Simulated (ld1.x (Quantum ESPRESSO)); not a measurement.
# An RRKJ potential for platinum, from input to tests

Do these settings give a usable potential? It is generated, then checked for transferability, scattering, ghosts and hardness.

Method: ld1.x (Quantum ESPRESSO) 7.5, PBE, scalar-relativistic.

## Step 1: Starting point

The settings as typed:

```json
{"element": "platinum (Pt, Z = 78)", "type": "norm-conserving RRKJ (Kleinman–Bylander form)", "frozen core": "[Kr] 4d10 4f14", "valence charge": "18", "reference configuration": "5s2 5p6 5d9 6s1 6p0", "partial waves": "5p (bound): rc 1.75 bohr; 5d (bound): rc 1.25 bohr; 5s (bound): rc 1.50 bohr", "occupied shells without a wave": "6s", "local potential": "the s channel", "core correction": "not asked for"}
```

## Step 2: The generation run

Pt.in

```
 &input
   title='Pt', zed=78., rel=1, dft='PBE', iswitch=3,
   config='[Xe] 4f14 5d9 6s1 6p0',
   nld=3, rlderiv=1.90, eminld=-9.0, emaxld=5.0, deld=0.04
 /
 &inputp
   pseudotype=2, tm=.false., rho0=0.02, lloc=0,
   nlcc=.false.,
   file_pseudopw='Pt.UPF', file_wfcaegen='ae.wfc', file_wfcncgen='nc.wfc', file_beta='beta', file_chi='chi'
 /
3
5P  2  1   6.00   0.00  1.75  1.75  0.0
5D  3  2   9.00   0.00  1.25  1.25  0.0
5S  1  0   2.00   0.00  1.50  1.50  0.0
 &test
   configts(1)='5s2 5p6 5d9 6s1 6p0'
 /
```

Started as:

```console
$ ld1.x < Pt.in > Pt.out
```

Output in Pt.out (without the banner and most projector matrices):

```text
     Program LD1 v.7.5
     --------------------------- All-electron run ----------------------------

     Pt
     scalar relativistic calculation

     atomic number is 78.00
     dft =PBE   lsd =0 sic =0 latt =0  beta=0.20 tr2=1.0E-14
     Exchange-correlation= PBE
                           (   1   4   3   4   0   0   0)
     mesh =1277 r(mesh) =  98.81913 a.u. xmin = -7.00 dx = 0.01250
     1 Ry =  13.60569312 eV, c = 137.03599908

     n l     nl                  e(Ry)          e(Ha)          e(eV)
     1 0     1S 1( 2.00)     -5765.1789     -2882.5894    -78439.2542
     2 0     2S 1( 2.00)     -1012.7710      -506.3855    -13779.4512
     2 1     2P 1( 6.00)      -877.5779      -438.7889    -11940.0552
     3 0     3S 1( 2.00)      -237.8928      -118.9464     -3236.6959
     3 1     3P 1( 6.00)      -198.5305       -99.2653     -2701.1453
     4 0     4S 1( 2.00)       -51.1201       -25.5601      -695.5248
     4 1     4P 1( 6.00)       -38.2145       -19.1072      -519.9347
     3 2     3D 1(10.00)      -155.8883       -77.9441     -2120.9682
     5 0     5S 1( 2.00)        -7.4835        -3.7418      -101.8186
     5 1     5P 1( 6.00)        -4.1173        -2.0586       -56.0182
     4 2     4D 1(10.00)       -22.5518       -11.2759      -306.8335
     4 3     4F 1(14.00)        -5.1506        -2.5753       -70.0775
     5 2     5D 1( 9.00)        -0.4514        -0.2257        -6.1410
     6 0     6S 1( 1.00)        -0.4159        -0.2080        -5.6590
     6 1     6P 1( 0.00)        -0.0618        -0.0309        -0.8404

     final scf error:  8.4E-15 reached in  33 iterations

     Etot =  -36827.040744 Ry,  -18413.520372 Ha, -501057.414987 eV

     Ekin =   41083.472486 Ry,   20541.736243 Ha,  558969.119073 eV
     Encl =  -91527.342179 Ry,  -45763.671089 Ha,-1245292.930048 eV
     Eh   =   14325.193858 Ry,    7162.596929 Ha,  194904.191556 eV
     Exc  =    -708.364909 Ry,    -354.182454 Ha,   -9637.795568 eV

     normalization and overlap integrals

     s(1S/1S) =  1.000000  <r> =   0.0171  <r2> =    0.0004  r(max) =   0.0106
     s(2S/2S) =  1.000000  <r> =   0.0723  <r2> =    0.0062  r(max) =   0.0612
     s(2P/2P) =  1.000000  <r> =   0.0652  <r2> =    0.0052  r(max) =   0.0507
     s(3S/3S) =  1.000000  <r> =   0.1871  <r2> =    0.0400  r(max) =   0.1726
     s(3P/3P) =  1.000000  <r> =   0.1882  <r2> =    0.0411  r(max) =   0.1726
     s(4S/4S) =  1.000000  <r> =   0.4150  <r2> =    0.1944  r(max) =   0.3890
     s(4P/4P) =  1.000000  <r> =   0.4419  <r2> =    0.2219  r(max) =   0.4089
     s(3D/3D) =  1.000000  <r> =   0.1704  <r2> =    0.0340  r(max) =   0.1396
     s(5S/5S) =  1.000000  <r> =   0.9525  <r2> =    1.0184  r(max) =   0.8657
     s(5P/5P) =  1.000000  <r> =   1.1047  <r2> =    1.3824  r(max) =   0.9810
     s(4D/4D) =  1.000000  <r> =   0.4682  <r2> =    0.2534  r(max) =   0.4193
     s(4F/4F) =  1.000000  <r> =   0.5162  <r2> =    0.3247  r(max) =   0.3842
     s(5D/5D) =  1.000000  <r> =   1.6991  <r2> =    3.5189  r(max) =   1.2596
     s(6S/6S) =  1.000000  <r> =   2.9330  <r2> =    9.9362  r(max) =   2.3828
     s(6P/6P) =  1.000000  <r> =   5.0579  <r2> =   31.0052  r(max) =   3.6906

     ------------------------ End of All-electron run ------------------------

     --------------------- Generating NC pseudopotential ---------------------

      Generating local pot.: lloc=0, matching radius rcloc =   1.5000

      Wfc   5P  rcut= 1.765  Estimated cut-off energy=       59.41 Ry
      This function has    0 nodes for 0 < r <    1.765

      Wfc   5D  rcut= 1.244  Estimated cut-off energy=      148.19 Ry
      This function has    0 nodes for 0 < r <    1.244

     ------------------- End of pseudopotential generation -------------------

     [... the all-electron block is printed once more ...]


     Computing logarithmic derivative in   1.89091
     Computing logarithmic derivative in   1.89091
     Computing the partial wave expansion
       no projector for channel:   0
     R is outside the sphere for l=    1 j= 0.00
     R is outside the sphere for l=    2 j= 0.00

     ---------------------- Testing the pseudopotential ----------------------

     Pt
     scalar relativistic calculation

     atomic number is 78.00   valence charge is 18.00
     dft =PBE   lsd =0 sic =0 latt =0  beta=0.20 tr2=1.0E-14
     mesh =1277 r(mesh) =  98.81913 xmin = -7.00 dx = 0.01250

     n l     nl             e AE (Ry)        e PS (Ry)    De AE-PS (Ry)
     1 0     5S   1( 2.00)       -7.48353       -7.48750        0.00398
     2 1     5P   1( 6.00)       -4.11726       -4.12093        0.00367
     3 2     5D   1( 9.00)       -0.45135       -0.45397        0.00262
     2 0     6S   1( 1.00)       -0.41593       -0.56782        0.15189  !
     3 1     6P   1( 0.00)       -0.06177       -0.06568        0.00392

     eps = 4.0E-15  iter = 18

     Etot =  -36827.040744 Ry,  -18413.520372 Ha, -501057.414987 eV
     Etotps =  -243.223457 Ry,    -121.611728 Ha,   -3309.223710 eV

     Ekin =      75.296439 Ry,      37.648219 Ha,    1024.460236 eV
     Encl =    -506.437433 Ry,    -253.218716 Ha,   -6890.432297 eV
     Ehrt =     205.883802 Ry,     102.941901 Ha,    2801.191832 eV
     Ecxc =     -23.135420 Ry,     -11.567710 Ha,    -314.773431 eV
     Epseu=       5.169156 Ry,       2.584578 Ha,      70.329950 eV

     ---------------------- End of pseudopotential test ----------------------
```

Run time: 1.9 s. Hardware: 1 thread, shared host. This counts the later configuration tests of the new file too.

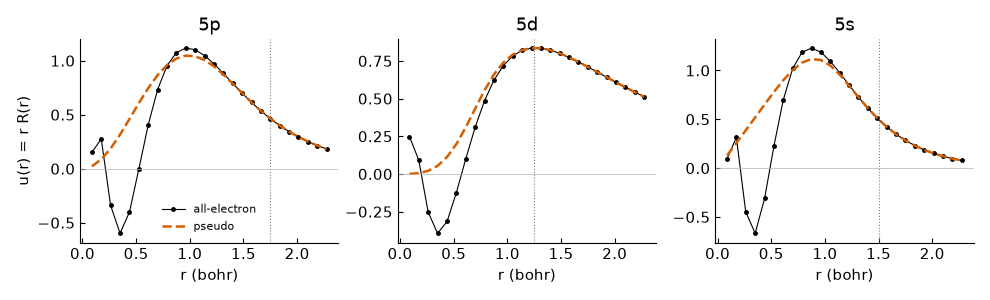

Bound waves of the atom and their pseudo partners (5p, 5d, 5s), with the matching radii dotted. The curves join 26 sampled radii, too few to resolve the innermost nodes.

(Part 1 of 2 ends here.)
